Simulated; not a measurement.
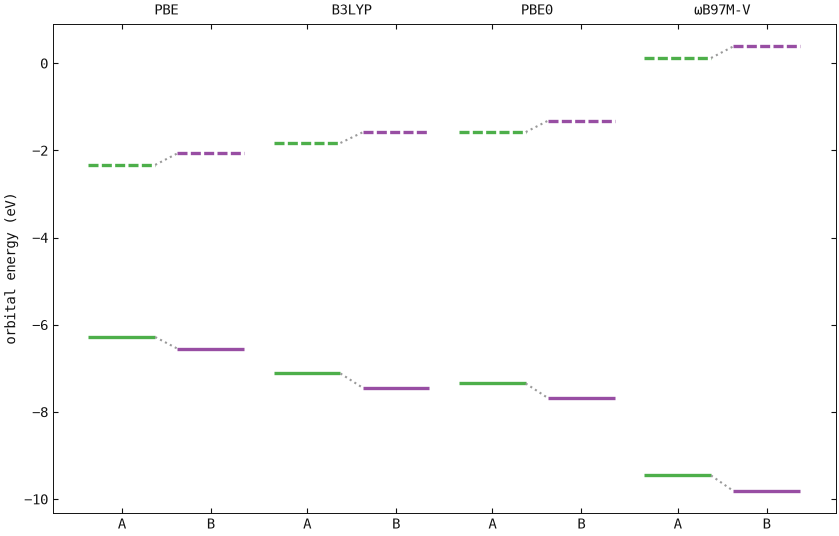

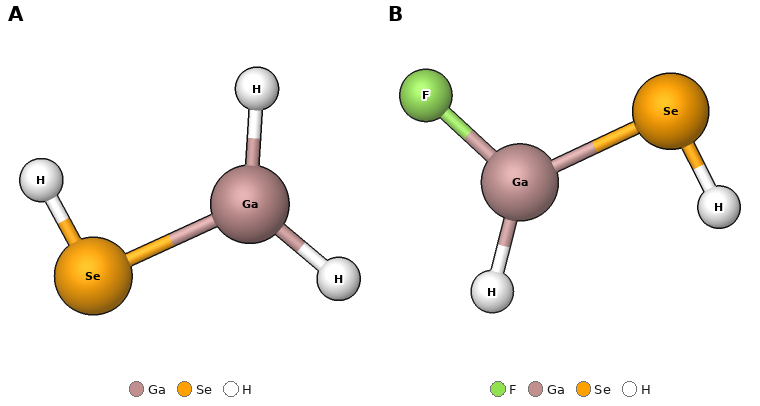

One change: A, GaH₃Se (SMILES [GaH2][SeH]), becomes B, GaH₂SeF (SMILES [F][GaH][SeH]). H on Ga is replaced by F. HOMO (solid) and LUMO (dashed) computed in def2-TZVPP at PBE0-D4/def2-TZVP geometries, both minima by their frequencies, gas phase. Empty levels above zero depend strongly on the basis.

Q: What does the change do to HOMO and LUMO?

A: PBE: the HOMO falls by 0.27 eV, the LUMO rises by 0.26 eV, and the separation goes from 3.95 to 4.48 eV. B3LYP: the HOMO falls by 0.33 eV, the LUMO rises by 0.24 eV, and the separation goes from 5.29 to 5.86 eV. PBE0: the HOMO falls by 0.33 eV, the LUMO rises by 0.26 eV, and the separation goes from 5.77 to 6.36 eV. ωB97M-V: the HOMO falls by 0.35 eV, the LUMO rises by 0.27 eV, and the separation goes from 9.58 to 10.20 eV.

Q: Do the functionals agree on the effect?

A: They agree on the direction for both levels; the HOMO shift lies between −0.35 and −0.27 eV and the LUMO shift between 0.24 and 0.27 eV, while the separations themselves differ by up to 5.7 eV between functionals.
